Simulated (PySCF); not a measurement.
**How the numerical set-up moves the result for SiSn (triplet)**

Aim: see how much the energy and properties of SiSn (triplet) depend on the numerical set-up.

Program: PySCF 2.14.0. Level of theory: each script names its method and basis. These are calculated values, not measurements.

5 further runs of the same task are left out: 2 for a known fault of the program, 3 that didn't finish.

## Step 1: Starting geometry

SiSn (triplet): 2 atoms, charge 0, spin multiplicity 3.

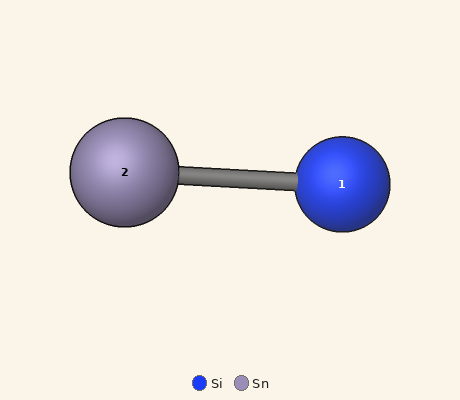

As it starts; silicon blue, tin purple; atoms are numbered from 1 in the order of the file.

## Step 2: Base script

Input file input.py:

```python
from pyscf import gto, scf

mol = gto.M(
    atom='Si 0 0 0; Sn 0 0 2.342',
    basis='def2-svp',
    ecp={'Sn': 'def2-svp'},
    charge=0,
    spin=2,
    verbose=4,
)
mf = scf.ROHF(mol)
mf.kernel()
mf.dip_moment()
print('orbital energies (hartree):', mf.mo_energy[..., max(0, mol.nelec[1]-3):mol.nelec[0]+3].round(4))
```

Run with:

```
$ OMP_NUM_THREADS=1 python input.py
```

Its log is not repeated here.

It gives: E(SCF) = -502.104730 Eh, 15 cycles, μ = 0.91 D.

The bond length is a typed value, not an optimised one. The triplet is typed in the script; nothing here shows that it is the ground state.

## Step 3: Density fitting weigend

Variant 1 changes density fitting: none → weigend.

Edit input.py of step 2 so:

```diff
@@ -11,2 +11,3 @@
 mf = scf.ROHF(mol)
+mf = mf.density_fit(auxbasis='weigend')
 mf.kernel()
```

Run with:

```
$ OMP_NUM_THREADS=1 python input.py
```

Output:

```text
PySCF version 2.14.0

[INPUT] verbose = 4
[INPUT] num. atoms = 2
[INPUT] num. electrons = 36
[INPUT] charge = 0
[INPUT] spin (= nelec alpha-beta = 2S) = 2
[INPUT] symmetry False subgroup None
[INPUT] Mole.unit = angstrom
[INPUT] Symbol           X                Y                Z      unit          X                Y                Z       unit  Magmom
[INPUT]  1 Si     0.000000000000   0.000000000000   0.000000000000 AA    0.000000000000   0.000000000000   0.000000000000 Bohr   0.0
[INPUT]  2 Sn     0.000000000000   0.000000000000   2.342000000000 AA    0.000000000000   0.000000000000   4.425738583731 Bohr   0.0

nuclear repulsion = 69.5929039126217
number of shells = 18
number of NR pGTOs = 97
number of NR cGTOs = 44
basis = def2-svp
ecp = {'Sn': 'def2-svp'}

******** <class 'pyscf.df.df_jk.DFROHF'> ********
method = DFROHF
initial guess = minao
damping factor = 0
level_shift factor = 0
DIIS = <class 'pyscf.scf.diis.CDIIS'>
diis_start_cycle = 1
diis_space = 8
diis_damp = 0
SCF conv_tol = 1e-09
SCF conv_tol_grad = None
SCF max_cycles = 50
direct_scf = False
num. doubly occ = 17  num. singly occ = 2
Set gradient conv threshold to 3.16228e-05
******** <class 'pyscf.df.df.DF'> ********
auxbasis = weigend
init E= -474.207060928123
  HOMO = -0.57214908444481  LUMO = -0.350544107835498  gap/eV = 6.03018
cycle= 1 E= -495.551839047481  delta_E= -21.3  |g|= 1.85  |ddm|= 4.41
  HOMO = -0.0312527790002264  LUMO = 0.0894900623820408  gap/eV = 3.28558
cycle= 2 E= -494.182870313121  delta_E= 1.37  |g|= 2.89  |ddm|= 4.34
  HOMO = -0.0873204144138882  LUMO = 0.0294775381530254  gap/eV = 3.17823
cycle= 3 E= -496.888561447314  delta_E= -2.71  |g|= 0.134  |ddm|= 2.75
  HOMO = -0.159371022819394  LUMO = 0.0339931522173484  gap/eV = 5.26171
cycle= 4 E= -496.894968227085  delta_E= -0.00641  |g|= 0.0555  |ddm|= 0.141
  HOMO = -0.150763108821941  LUMO = 0.0391686654260934  gap/eV = 5.16831
cycle= 5 E= -496.897211704779  delta_E= -0.00224  |g|= 0.0156  |ddm|= 0.111
  HOMO = -0.154652066625673  LUMO = 0.0374392458450704  gap/eV = 5.22707
cycle= 6 E= -496.89749093488  delta_E= -0.000279  |g|= 0.00415  |ddm|= 0.0295
  HOMO = -0.154395952698369  LUMO = 0.0376826047734837  gap/eV = 5.22672
cycle= 7 E= -496.89754558627  delta_E= -5.47e-05  |g|= 0.00248  |ddm|= 0.0153
  HOMO = -0.154572215539405  LUMO = 0.0374939430381624  gap/eV = 5.22639
cycle= 8 E= -496.89757405549  delta_E= -2.85e-05  |g|= 0.00146  |ddm|= 0.0121
  HOMO = -0.15468145897937  LUMO = 0.0373609227508998  gap/eV = 5.22574
cycle= 9 E= -496.897593262947  delta_E= -1.92e-05  |g|= 0.000766  |ddm|= 0.0134
  HOMO = -0.154807384785478  LUMO = 0.0372351785943266  gap/eV = 5.22574
cycle= 10 E= -496.89760071276  delta_E= -7.45e-06  |g|= 0.000359  |ddm|= 0.0105
  HOMO = -0.154802168630775  LUMO = 0.037207583076756  gap/eV = 5.22485
cycle= 11 E= -496.897602329035  delta_E= -1.62e-06  |g|= 0.000232  |ddm|= 0.00435
  HOMO = -0.154846158972989  LUMO = 0.0371870220244638  gap/eV = 5.22549
cycle= 12 E= -496.897603211394  delta_E= -8.82e-07  |g|= 0.000119  |ddm|= 0.0038
  HOMO = -0.154865230094924  LUMO = 0.0371770546688673  gap/eV = 5.22574
cycle= 13 E= -496.897603459322  delta_E= -2.48e-07  |g|= 4.12e-05  |ddm|= 0.00311
  HOMO = -0.154856880894205  LUMO = 0.0371762752370115  gap/eV = 5.22549
cycle= 14 E= -496.897603464498  delta_E= -5.18e-09  |g|= 1.07e-05  |ddm|= 0.000352
  HOMO = -0.154856309992781  LUMO = 0.0371768033537836  gap/eV = 5.22549
cycle= 15 E= -496.897603464824  delta_E= -3.26e-10  |g|= 2.59e-06  |ddm|= 8.55e-05
  HOMO = -0.154856902069099  LUMO = 0.0371766976691183  gap/eV = 5.22550
Extra cycle  E= -496.897603464837  delta_E= -1.25e-11  |g|= 1.51e-06  |ddm|= 8.47e-06
converged SCF energy = -496.897603464837
Dipole moment(X, Y, Z, Debye): -0.00000, -0.00000,  0.19835
orbital energies (hartree): [-0.6587 -0.446  -0.2627 -0.1743 -0.1549  0.0372  0.0446  0.164 ]
```

Wall time 1.2 s (1 thread of Arm Neoverse N1, shared host).

Result: E(SCF) = -496.897603 Eh, 15 cycles, μ = 0.20 D.

The weigend set is made for the Coulomb term alone, and here it fits exchange too. Fitting should move the energy by under a millihartree an atom: this set doesn't cover the cores, and the row isn't comparable.

## Step 4: X2c-svpall (core potential off, X2C on)

Variant 2 changes basis set: def2-svp → x2c-svpall; core potential: on → off; spin-free X2C: off → on. The core potential changes with it: totals don't compare.

Edit input.py of step 2 so:

```diff
@@ -4,4 +4,3 @@
     atom='Si 0 0 0; Sn 0 0 2.342',
-    basis='def2-svp',
-    ecp={'Sn': 'def2-svp'},
+    basis='x2c-svpall',
     charge=0,
@@ -11,2 +10,3 @@
 mf = scf.ROHF(mol)
+mf = mf.sfx2c1e()
 mf.kernel()
```

Run with:

```
$ OMP_NUM_THREADS=1 python input.py
```

Output:

```text
PySCF version 2.14.0

[INPUT] verbose = 4
[INPUT] num. atoms = 2
[INPUT] num. electrons = 64
[INPUT] charge = 0
[INPUT] spin (= nelec alpha-beta = 2S) = 2
[INPUT] symmetry False subgroup None
[INPUT] Mole.unit = angstrom
[INPUT] Symbol           X                Y                Z      unit          X                Y                Z       unit  Magmom
[INPUT]  1 Si     0.000000000000   0.000000000000   0.000000000000 AA    0.000000000000   0.000000000000   0.000000000000 Bohr   0.0
[INPUT]  2 Sn     0.000000000000   0.000000000000   2.342000000000 AA    0.000000000000   0.000000000000   4.425738583731 Bohr   0.0

nuclear repulsion = 158.165690710504
number of shells = 6
number of NR pGTOs = 141
number of NR cGTOs = 54
basis = x2c-svpall
ecp = {}

******** <class 'pyscf.x2c.sfx2c1e.sfX2C1eROHF'> ********
method = sfX2C1eROHF
initial guess = minao
damping factor = 0
level_shift factor = 0
DIIS = <class 'pyscf.scf.diis.CDIIS'>
diis_start_cycle = 1
diis_space = 8
diis_damp = 0
SCF conv_tol = 1e-09
SCF conv_tol_grad = None
SCF max_cycles = 50
direct_scf = True
direct_scf_tol = 1e-13
num. doubly occ = 31  num. singly occ = 2

******** <class 'pyscf.x2c.sfx2c1e.SpinFreeX2CHelper'> ********
approx = 1e
xuncontract = 1
Set gradient conv threshold to 3.16228e-05
init E= -6462.46805684279
  HOMO = -0.136622548054389  LUMO = 0.00588867863553295  gap/eV = 3.87793
cycle= 1 E= -6462.56735417172  delta_E= -0.0993  |g|= 0.104  |ddm|= 1.25
  HOMO = -0.165722362025559  LUMO = 0.0289373388872498  gap/eV = 5.29696
cycle= 2 E= -6462.57280256232  delta_E= -0.00545  |g|= 0.0835  |ddm|= 0.35
  HOMO = -0.151404703584147  LUMO = 0.0374732174686943  gap/eV = 5.13963
cycle= 3 E= -6462.57772834806  delta_E= -0.00493  |g|= 0.0227  |ddm|= 0.179
  HOMO = -0.148162332179892  LUMO = 0.0417017404267352  gap/eV = 5.16646
cycle= 4 E= -6462.5783212281  delta_E= -0.000593  |g|= 0.00752  |ddm|= 0.0562
  HOMO = -0.149429464078259  LUMO = 0.0412377850012997  gap/eV = 5.18832
cycle= 5 E= -6462.57845770452  delta_E= -0.000136  |g|= 0.00341  |ddm|= 0.0262
  HOMO = -0.14919090315216  LUMO = 0.0412299613151594  gap/eV = 5.18162
cycle= 6 E= -6462.57853744558  delta_E= -7.97e-05  |g|= 0.00243  |ddm|= 0.0219
  HOMO = -0.149146664787593  LUMO = 0.0412779310540949  gap/eV = 5.18172
cycle= 7 E= -6462.57861567299  delta_E= -7.82e-05  |g|= 0.00161  |ddm|= 0.0305
  HOMO = -0.148745671005839  LUMO = 0.0415017382221747  gap/eV = 5.17690
cycle= 8 E= -6462.57865444011  delta_E= -3.88e-05  |g|= 0.000962  |ddm|= 0.0283
  HOMO = -0.148492455419281  LUMO = 0.041582010407164  gap/eV = 5.17219
cycle= 9 E= -6462.57866249669  delta_E= -8.06e-06  |g|= 0.000411  |ddm|= 0.0131
  HOMO = -0.148495486822155  LUMO = 0.0416107167803821  gap/eV = 5.17305
cycle= 10 E= -6462.57866369656  delta_E= -1.2e-06  |g|= 0.000282  |ddm|= 0.00367
  HOMO = -0.148452786457002  LUMO = 0.0416362026062806  gap/eV = 5.17258
cycle= 11 E= -6462.57866426037  delta_E= -5.64e-07  |g|= 6.92e-05  |ddm|= 0.00314
  HOMO = -0.148437510483104  LUMO = 0.0416448094373163  gap/eV = 5.17240
cycle= 12 E= -6462.57866430763  delta_E= -4.73e-08  |g|= 1.68e-05  |ddm|= 0.00105
  HOMO = -0.14843597901507  LUMO = 0.0416457076487002  gap/eV = 5.17239
cycle= 13 E= -6462.57866430837  delta_E= -7.4e-10  |g|= 2.01e-06  |ddm|= 0.000133
  HOMO = -0.148435862787162  LUMO = 0.0416455529922062  gap/eV = 5.17238
Extra cycle  E= -6462.57866430837  delta_E= 3.64e-12  |g|= 1.37e-06  |ddm|= 6.57e-06
converged SCF energy = -6462.57866430837
Dipole moment(X, Y, Z, Debye):  0.00000,  0.00000,  0.87182
orbital energies (hartree): [-0.6533 -0.4423 -0.2576 -0.1688 -0.1484  0.0416  0.0478  0.1794]
```

Wall time 2.6 s (1 thread of Arm Neoverse N1, shared host).

This run: E(SCF) = -6462.578664 Eh, 13 cycles, μ = 0.87 D.

## Step 5: Density fitting def2-universal-jkfit

Variant 3 changes density fitting: none → def2-universal-jkfit.

Edit input.py of step 2 so:

```diff
@@ -11,2 +11,3 @@
 mf = scf.ROHF(mol)
+mf = mf.density_fit(auxbasis='def2-universal-jkfit')
 mf.kernel()
```

Run with:

```
$ OMP_NUM_THREADS=1 python input.py
```

Output:

```text
PySCF version 2.14.0

[INPUT] verbose = 4
[INPUT] num. atoms = 2
[INPUT] num. electrons = 36
[INPUT] charge = 0
[INPUT] spin (= nelec alpha-beta = 2S) = 2
[INPUT] symmetry False subgroup None
[INPUT] Mole.unit = angstrom
[INPUT] Symbol           X                Y                Z      unit          X                Y                Z       unit  Magmom
[INPUT]  1 Si     0.000000000000   0.000000000000   0.000000000000 AA    0.000000000000   0.000000000000   0.000000000000 Bohr   0.0
[INPUT]  2 Sn     0.000000000000   0.000000000000   2.342000000000 AA    0.000000000000   0.000000000000   4.425738583731 Bohr   0.0

nuclear repulsion = 69.5929039126217
number of shells = 18
number of NR pGTOs = 97
number of NR cGTOs = 44
basis = def2-svp
ecp = {'Sn': 'def2-svp'}

******** <class 'pyscf.df.df_jk.DFROHF'> ********
method = DFROHF
initial guess = minao
damping factor = 0
level_shift factor = 0
DIIS = <class 'pyscf.scf.diis.CDIIS'>
diis_start_cycle = 1
diis_space = 8
diis_damp = 0
SCF conv_tol = 1e-09
SCF conv_tol_grad = None
SCF max_cycles = 50
direct_scf = False
num. doubly occ = 17  num. singly occ = 2
Set gradient conv threshold to 3.16228e-05
******** <class 'pyscf.df.df.DF'> ********
auxbasis = def2-universal-jkfit
init E= -478.899689255858
  HOMO = -0.586832882800913  LUMO = -0.364126497621976  gap/eV = 6.06015
cycle= 1 E= -500.84609702739  delta_E= -21.9  |g|= 1.71  |ddm|= 4.53
  HOMO = -0.0383421870079061  LUMO = 0.0903753851416989  gap/eV = 3.50258
cycle= 2 E= -500.65917239937  delta_E= 0.187  |g|= 1.65  |ddm|= 4.15
  HOMO = -0.0652645154173896  LUMO = 0.0374237524086716  gap/eV = 2.79429
cycle= 3 E= -502.024146152137  delta_E= -1.36  |g|= 0.293  |ddm|= 2.75
  HOMO = -0.153174868453217  LUMO = 0.0185435758367882  gap/eV = 4.67270
cycle= 4 E= -502.08004959644  delta_E= -0.0559  |g|= 0.177  |ddm|= 0.789
  HOMO = -0.147757550379446  LUMO = 0.0372798984148381  gap/eV = 5.03513
cycle= 5 E= -502.102981487664  delta_E= -0.0229  |g|= 0.0295  |ddm|= 0.277
  HOMO = -0.152634709583965  LUMO = 0.0382042757601587  gap/eV = 5.19299
cycle= 6 E= -502.104164425688  delta_E= -0.00118  |g|= 0.00715  |ddm|= 0.0765
  HOMO = -0.150382965525682  LUMO = 0.0389683585816624  gap/eV = 5.15251
cycle= 7 E= -502.104375160903  delta_E= -0.000211  |g|= 0.00393  |ddm|= 0.0315
  HOMO = -0.150231207793137  LUMO = 0.0388049820320606  gap/eV = 5.14394
cycle= 8 E= -502.104494450149  delta_E= -0.000119  |g|= 0.00343  |ddm|= 0.025
  HOMO = -0.149987961988574  LUMO = 0.0391093827924677  gap/eV = 5.14560
cycle= 9 E= -502.104616325703  delta_E= -0.000122  |g|= 0.00185  |ddm|= 0.0347
  HOMO = -0.149668644450366  LUMO = 0.0394474972484166  gap/eV = 5.14611
cycle= 10 E= -502.104682679484  delta_E= -6.64e-05  |g|= 0.000571  |ddm|= 0.0456
  HOMO = -0.149130171421613  LUMO = 0.039518652195817  gap/eV = 5.13340
cycle= 11 E= -502.104684105781  delta_E= -1.43e-06  |g|= 0.000209  |ddm|= 0.00535
  HOMO = -0.149282001754778  LUMO = 0.0395286934451011  gap/eV = 5.13780
cycle= 12 E= -502.104684248921  delta_E= -1.43e-07  |g|= 0.000148  |ddm|= 0.000732
  HOMO = -0.149287503737461  LUMO = 0.0395355135330163  gap/eV = 5.13814
cycle= 13 E= -502.104684380962  delta_E= -1.32e-07  |g|= 3.81e-05  |ddm|= 0.00133
  HOMO = -0.149276894818961  LUMO = 0.0395368545723866  gap/eV = 5.13788
cycle= 14 E= -502.104684391127  delta_E= -1.02e-08  |g|= 1.03e-05  |ddm|= 0.000426
  HOMO = -0.149277363846767  LUMO = 0.039537837017262  gap/eV = 5.13792
cycle= 15 E= -502.104684391531  delta_E= -4.04e-10  |g|= 2.61e-06  |ddm|= 9.22e-05
  HOMO = -0.149276003318677  LUMO = 0.0395378376390326  gap/eV = 5.13789
Extra cycle  E= -502.104684391542  delta_E= -1.07e-11  |g|= 1.42e-06  |ddm|= 8.64e-06
converged SCF energy = -502.104684391542
Dipole moment(X, Y, Z, Debye): -0.00000,  0.00000,  0.91415
orbital energies (hartree): [-0.6529 -0.4414 -0.2581 -0.1691 -0.1493  0.0395  0.045   0.1601]
```

It took 1.5 s on 1 thread of Arm Neoverse N1, shared host.

Result: E(SCF) = -502.104684 Eh (+0.0013 eV from the base), 15 cycles, μ = 0.91 D.

(Part 1 of 2 ends here.)
